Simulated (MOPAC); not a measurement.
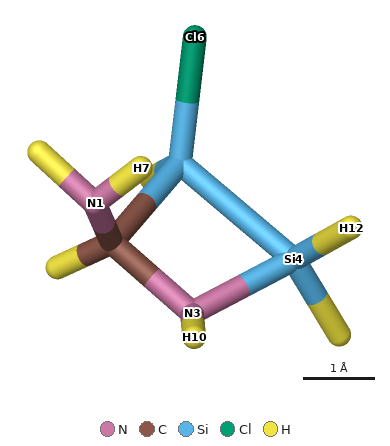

Fig. 1: The structure (stick view, seen at a tilt; atoms are numbered from 1 in the order of the input).

# Run report: CH₇ClN₂Si₂, single-point calculation

The run: single-point calculation of CH₇ClN₂Si₂. Method and program: PM3, closed shell, COSMO solvent hexane (MOPAC 23.2.5).

The atoms were displaced at random from an optimised geometry.

**Input (run.mop)**
```
SINGLET BONDS EPS=1.88 1SCF PM3 THREADS=1 AUX(PRECISION=6)
CH7ClN2Si2, PM3
NC1N[SiH2][SiH]1Cl
N     -1.643283 +1     0.556804 +1    -0.477086 +1
C     -0.334545 +1     0.718242 +1    -0.657369 +1
N      0.278518 +1    -0.584144 +1    -1.155934 +1
Si     1.073800 +1    -1.348573 +1     0.204085 +1
Si     0.764921 +1     0.757108 +1     0.987474 +1
Cl    -0.166731 +1     0.848502 +1     2.599182 +1
H     -1.989345 +1    -0.076712 +1     0.132737 +1
H     -2.104757 +1     1.450161 +1    -0.110960 +1
H      0.048614 +1     1.554216 +1    -1.150626 +1
H     -0.525148 +1    -1.166998 +1    -1.665821 +1
H      2.316611 +1    -1.855609 +1    -0.369343 +1
H      0.157201 +1    -2.450944 +1     0.685472 +1
H      1.916279 +1     1.663151 +1     0.912350 +1
```

Hardware: 1 thread of Arm Neoverse N1, 16 GiB of memory available, shared host.

Run as:
```bash
mopac run.mop
```

**Log**
```
MOPAC v23.2.5
PM3 CALCULATION RESULTS

 *  PM3        - The PM3 Hamiltonian to be used
 *  SINGLET    - SPIN STATE DEFINED AS A SINGLET
 *  EPS=1.88   - USE COSMO IMPLICIT SOLVATION MODEL
 *  1SCF       - DO 1 SCF AND THEN STOP
 *  THREADS=1  - MULTI-THREADING NOT USED
 *  AUX        - OUTPUT AUXILIARY INFORMATION
 *  BONDS      - FINAL BOND-ORDER MATRIX TO BE PRINTED
SINGLET BONDS EPS=1.88 1SCF PM3 THREADS=1 AUX(PRECISION=6)
 CH7ClN2Si2, PM3
 NC1N[SiH2][SiH]1Cl
   ATOM   CHEMICAL          X               Y               Z
  NUMBER   SYMBOL      (ANGSTROMS)     (ANGSTROMS)     (ANGSTROMS)

     1       N         -1.64328300  *   0.55680400  *  -0.47708600  *
     2       C         -0.33454500  *   0.71824200  *  -0.65736900  *
     3       N          0.27851800  *  -0.58414400  *  -1.15593400  *
     4      Si          1.07380000  *  -1.34857300  *   0.20408500  *
     5      Si          0.76492100  *   0.75710800  *   0.98747400  *
     6      Cl         -0.16673100  *   0.84850200  *   2.59918200  *
     7       H         -1.98934500  *  -0.07671200  *   0.13273700  *
     8       H         -2.10475700  *   1.45016100  *  -0.11096000  *
     9       H          0.04861400  *   1.55421600  *  -1.15062600  *
    10       H         -0.52514800  *  -1.16699800  *  -1.66582100  *
    11       H          2.31661100  *  -1.85560900  *  -0.36934300  *
    12       H          0.15720100  *  -2.45094400  *   0.68547200  *
    13       H          1.91627900  *   1.66315100  *   0.91235000  *

          CARTESIAN COORDINATES

    NO.       ATOM           X           Y           Z

     1         N         -1.6433      0.5568     -0.4771
     2         C         -0.3345      0.7182     -0.6574
     3         N          0.2785     -0.5841     -1.1559
     4        Si          1.0738     -1.3486      0.2041
     5        Si          0.7649      0.7571      0.9875
     6        Cl         -0.1667      0.8485      2.5992
     7         H         -1.9893     -0.0767      0.1327
     8         H         -2.1048      1.4502     -0.1110
     9         H          0.0486      1.5542     -1.1506
    10         H         -0.5251     -1.1670     -1.6658
    11         H          2.3166     -1.8556     -0.3693
    12         H          0.1572     -2.4509      0.6855
    13         H          1.9163      1.6632      0.9123

           Empirical Formula: C H7 N2 Si2 Cl  =    13 atoms

      MOLECULAR POINT GROUP   :   C1

 SINGLET STATE CALCULATION

      RHF CALCULATION, NO. OF DOUBLY OCCUPIED LEVELS = 18

 -------------------------------------------------------------------------------
 SINGLET BONDS EPS=1.88 1SCF PM3 THREADS=1 AUX(PRECISION=6)
 CH7ClN2Si2, PM3
 NC1N[SiH2][SiH]1Cl

     1SCF WAS SPECIFIED, SO BFGS WAS NOT USED
     SCF FIELD WAS ACHIEVED

                              PM3 CALCULATION

          FINAL HEAT OF FORMATION =          3.80164 KCAL/MOL =      15.90608 KJ/MOL
          VAN DER WAALS AREA      =        154.51 SQUARE ANGSTROMS

          DIELECTRIC ENERGY       =         -0.07833 EV
          COSMO AREA              =        154.51 SQUARE ANGSTROMS
          COSMO VOLUME            =        160.06 CUBIC ANGSTROMS

          IONIZATION POTENTIAL    =          8.419075 EV
          HOMO LUMO ENERGIES (EV) =         -8.419 -1.502
          NO. OF FILLED LEVELS    =         18
          MOLECULAR WEIGHT        =        138.7037         POINT GROUP:  C1

          MOLECULAR DIMENSIONS (Angstroms)

            Atom       Atom       Distance
            H    11    H     8     5.52661
            H    10   Cl     6     4.59679
            H    12    H    13     3.91881

          SCF CALCULATIONS        =          2

          WALL-CLOCK TIME         =      0.016 SECONDS
          COMPUTATION TIME        =      0.017 SECONDS

   ATOM   CHEMICAL          X               Y               Z
  NUMBER   SYMBOL      (ANGSTROMS)     (ANGSTROMS)     (ANGSTROMS)

     1       N         -1.64328300  *   0.55680400  *  -0.47708600  *
     2       C         -0.33454500  *   0.71824200  *  -0.65736900  *
     3       N          0.27851800  *  -0.58414400  *  -1.15593400  *
     4      Si          1.07380000  *  -1.34857300  *   0.20408500  *
     5      Si          0.76492100  *   0.75710800  *   0.98747400  *
     6      Cl         -0.16673100  *   0.84850200  *   2.59918200  *
     7       H         -1.98934500  *  -0.07671200  *   0.13273700  *
     8       H         -2.10475700  *   1.45016100  *  -0.11096000  *
     9       H          0.04861400  *   1.55421600  *  -1.15062600  *
    10       H         -0.52514800  *  -1.16699800  *  -1.66582100  *
    11       H          2.31661100  *  -1.85560900  *  -0.36934300  *
    12       H          0.15720100  *  -2.45094400  *   0.68547200  *
    13       H          1.91627900  *   1.66315100  *   0.91235000  *

                             CARTESIAN COORDINATES

   1    N       -1.643283000     0.556804000    -0.477086000
   2    C       -0.334545000     0.718242000    -0.657369000
   3    N        0.278518000    -0.584144000    -1.155934000
   4   Si        1.073800000    -1.348573000     0.204085000
   5   Si        0.764921000     0.757108000     0.987474000
   6   Cl       -0.166731000     0.848502000     2.599182000
   7    H       -1.989345000    -0.076712000     0.132737000
   8    H       -2.104757000     1.450161000    -0.110960000
   9    H        0.048614000     1.554216000    -1.150626000
  10    H       -0.525148000    -1.166998000    -1.665821000
  11    H        2.316611000    -1.855609000    -0.369343000
  12    H        0.157201000    -2.450944000     0.685472000
  13    H        1.916279000     1.663151000     0.912350000

           Empirical Formula: C H7 N2 Si2 Cl  =    13 atoms

      MOLECULAR POINT GROUP   :   C1

                  EIGENVALUES
 -56.39641 -35.25049 -26.32778 -21.42866 -17.59528 -16.80667 -15.97174 -14.77803
 -14.03396 -13.85184 -13.24527 -12.11111 -11.95131 -11.46551 -11.10284  -9.53356
  -8.91314  -8.41907  -1.50203  -0.31065   0.42859   0.90183   1.34129   1.55844
   2.27853   2.63418   3.51901   4.03790   4.54195   5.20127   6.07506

              NET ATOMIC CHARGES AND DIPOLE CONTRIBUTIONS

  ATOM NO.   TYPE          CHARGE      No. of ELECS.   s-Pop       p-Pop
    1          N           0.051313        4.9487     1.37997     3.56871
    2          C          -0.135025        4.1350     1.20768     2.92735
    3          N          -0.237612        5.2376     1.52048     3.71713
    4         Si           0.267531        3.7325     1.05719     2.67528
    5         Si           0.433880        3.5661     1.10814     2.45798
    6         Cl          -0.283175        7.2832     1.95701     5.32617
    7          H           0.043874        0.9561     0.95613
    8          H           0.034200        0.9658     0.96580
    9          H           0.117477        0.8825     0.88252
   10          H           0.077845        0.9222     0.92215
   11          H          -0.111725        1.1117     1.11173
   12          H          -0.131094        1.1311     1.13109
   13          H          -0.127488        1.1275     1.12749
 DIPOLE           X         Y         Z       TOTAL
 POINT-CHG.    -0.755     1.212    -1.642     2.176
 HYBRID        -0.149    -0.283     1.669     1.699
 SUM           -0.904     0.929     0.027     1.296

          ATOMIC ORBITAL ELECTRON POPULATIONS

     Atom    s        px        py        pz
    1  N   1.37997   1.04053   1.03996   1.48822
    2  C   1.20768   0.94186   1.00699   0.97849
    3  N   1.52048   1.33217   1.05002   1.33494
    4 Si   1.05719   0.87676   0.94161   0.85691
    5 Si   1.10814   0.83085   0.89507   0.73206
    6 Cl   1.95701   1.81109   1.94331   1.57176
    7  H   0.95613
    8  H   0.96580
    9  H   0.88252
   10  H   0.92215
   11  H   1.11173
   12  H   1.13109
   13  H   1.12749

          BONDING CONTRIBUTION OF EACH M.O.

  0.2333  1.6705  1.6064  1.8248  1.9824  1.8851  1.8733  1.6948  1.8599  1.6646
  1.6177  1.3931  0.8869  1.4541  0.7168  0.9470  1.2861  1.2309 -2.1845 -1.9975
 -1.9241 -1.9440 -1.9713 -2.0104 -1.9731 -2.0441 -1.9489 -1.9785 -1.9611 -1.9717
 -1.9185

            (VALENCIES)   BOND ORDERS

     1  N     (3.208)     2  C 1.123     8  H 0.972     7  H 0.967     5 Si 0.079     3  N 0.030     4 Si 0.015

     2  C     (3.950)     1  N 1.123     3  N 0.971     9  H 0.941     5 Si 0.834     6 Cl 0.032     4 Si 0.021
                         11  H 0.010

     3  N     (3.027)     4 Si 0.979     2  C 0.971    10  H 0.954     5 Si 0.034     1  N 0.030     8  H 0.020
                         12  H 0.019

     4 Si     (3.889)     3  N 0.979    11  H 0.961    12  H 0.949     5 Si 0.896     6 Cl 0.048     2  C 0.021
                          1  N 0.015

     5 Si     (3.767)    13  H 0.944     6 Cl 0.936     4 Si 0.896     2  C 0.834     1  N 0.079     3  N 0.034
                         10  H 0.017     9  H 0.011

     6 Cl     (1.057)     5 Si 0.936     4 Si 0.048     2  C 0.032    13  H 0.019

     7  H     (0.998)     1  N 0.967     9  H 0.012

     8  H     (0.999)     1  N 0.972     3  N 0.020

     9  H     (0.986)     2  C 0.941     7  H 0.012     5 Si 0.011

    10  H     (0.994)     3  N 0.954     5 Si 0.017

    11  H     (0.988)     4 Si 0.961     2  C 0.010

    12  H     (0.983)     4 Si 0.949     3  N 0.019

    13  H     (0.984)     5 Si 0.944     6 Cl 0.019

 *                    *
 * JOB ENDED NORMALLY *
 *                    *

 TOTAL JOB TIME:             0.03 SECONDS

 == MOPAC DONE ==
```

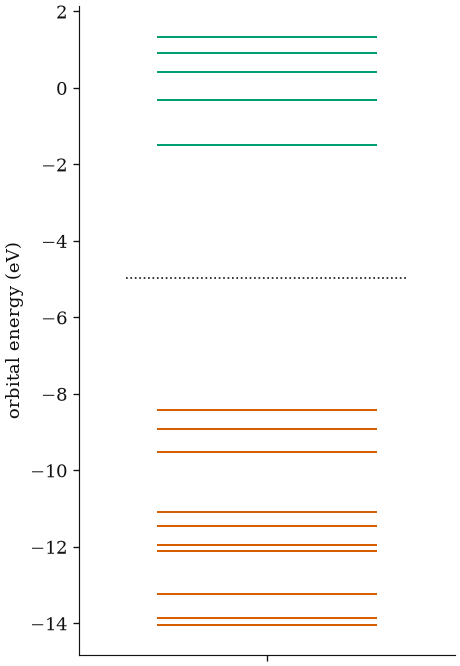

Fig. 2: Orbital energies near the frontier; the dotted line parts filled from empty levels, and levels within 0.02 eV of each other stand side by side. Highest filled −8.42 eV, lowest empty −1.50 eV, 6.92 eV apart.

**Key numbers**

| quantity | value |
| --- | --- |
| outcome | converged |
| heat of formation | 3.80 kcal/mol |
| basis functions | 31 |
| HOMO | −8.42 eV |
| LUMO | −1.50 eV |
| dipole moment | 1.30 D |
| peak memory | 0.076 GiB |

**Remarks**

MOPAC's energies along a path are heats of formation.
